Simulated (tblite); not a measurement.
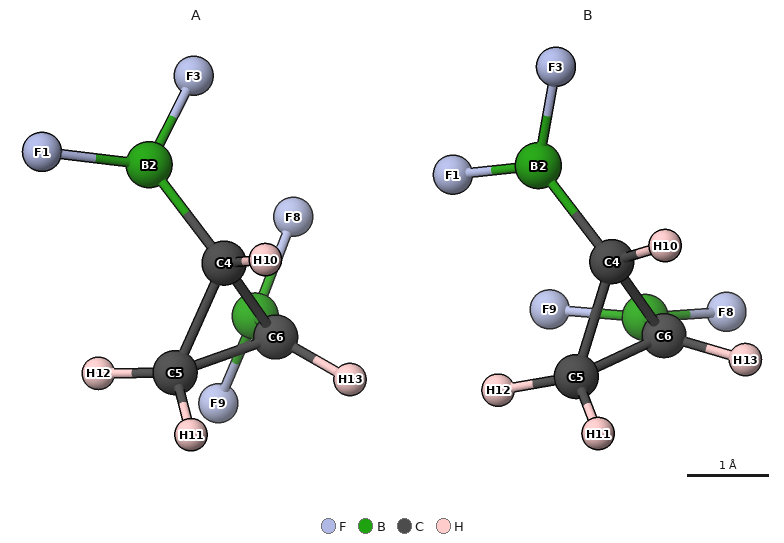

Two geometries of C3H4B2F4, drawn at one scale. One is the start of a relaxation, the other its converged end. A ball-and-stick model, seen from a free direction.

Level of theory: tblite 0.8.0, GFN2-xTB geometry optimisation, gas phase. 

Which geometry has the lower energy?

Answer. Structure B is the relaxed one. An F atom moves most after the best rigid fit: 1.41 Å. Largest moves by element: F 1.41 Å, H 0.34 Å, C 0.17 Å, B 0.04 Å. Some distances before and after: B–F 1.455 → 1.320 Å, B–C 1.600 → 1.555 Å, C–H 1.120 → 1.079 Å, C–C 1.521 → 1.501 Å. Bond angles that change, for instance: B–C–C 113.0° → 121.8°, H–C–H 120.7° → 114.6°, F–B–F 119.3° → 114.1°. Groups turn about B–C by about 75°, B–C by about 75°. After 73 geometry steps the energy has fallen by 1.874 eV.

Cost: the GFN2-xTB geometry optimisation behind this (13 atoms in its input) took 1.1 s (wall time) on one thread of Intel Xeon at 2.5 GHz, with a peak memory of 0.18 GiB. The host was shared with other jobs.
